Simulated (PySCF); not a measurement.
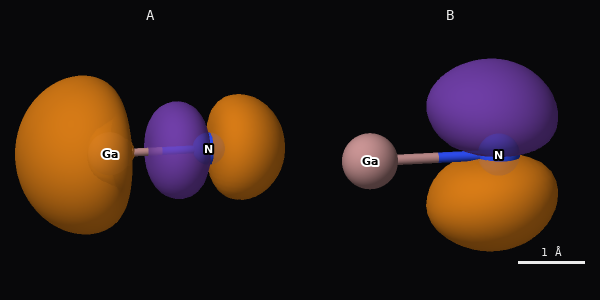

*GaN (triplet). Two frontier α-spin orbitals, each drawn at the value that holds 80 % of its norm (orange and purple are the two phases), in no order; of a degenerate pair one member is drawn.*

Level of theory: PBE0/aug-cc-pVDZ(-PP), non-relativistic Hamiltonian with scalar-relativistic core potentials where named, at a bond length of 2.036 Å (PySCF).

Question: Label each orbital by symmetry, say whether it is occupied, and order them by energy.

Answer: Orbital B: π, occupied in this spin, −8.77 eV; mainly on N (95 %).
Orbital A: σ, occupied in this spin, −6.65 eV; shared between the atoms (Ga 50 %, N 50 %).
